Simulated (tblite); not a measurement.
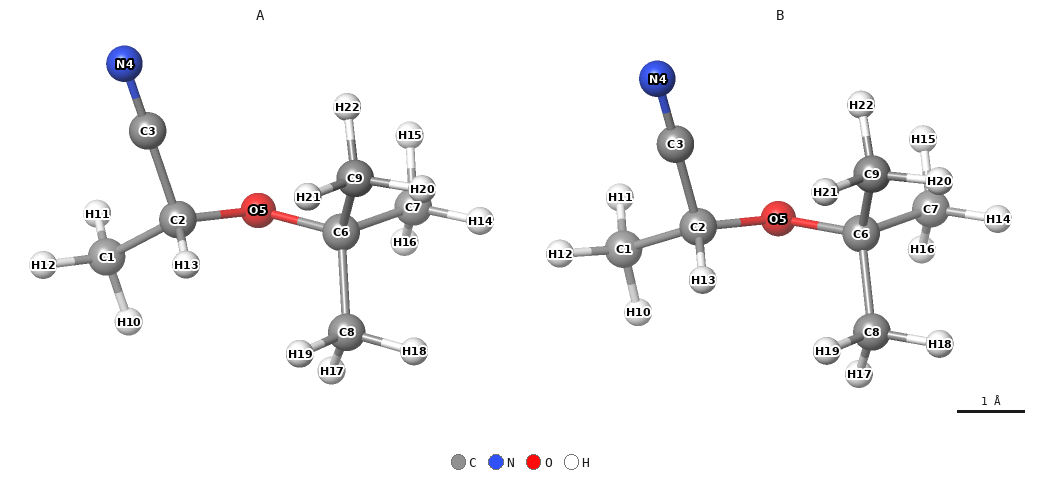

Two geometries of C7H13NO, drawn at one scale. One is the start of a relaxation, the other its converged end. Style: ball-and-stick. Shown at a tilt.

Level of theory: tblite 0.8.0, GFN2-xTB geometry optimisation, gas phase. 

Which one is relaxed?

Answer. Structure B is the relaxed one. The atom that moves furthest after the best rigid fit is N4 (0.37 Å). Largest moves by element: N 0.37 Å, H 0.29 Å, C 0.27 Å, O 0.12 Å. Among the contacts that change: C2–C3 1.492 → 1.459 Å, C2–O5 1.437 → 1.413 Å, C2–H13 1.081 → 1.102 Å, C7–H15 1.099 → 1.087 Å. Bond angles that change, for instance: H15–C7–H16 106.1° → 108.4°. Over 120 geometry steps the energy falls by 0.100 eV. The run took 0.97 s on 1 thread of Arm Neoverse V1 (shared host).
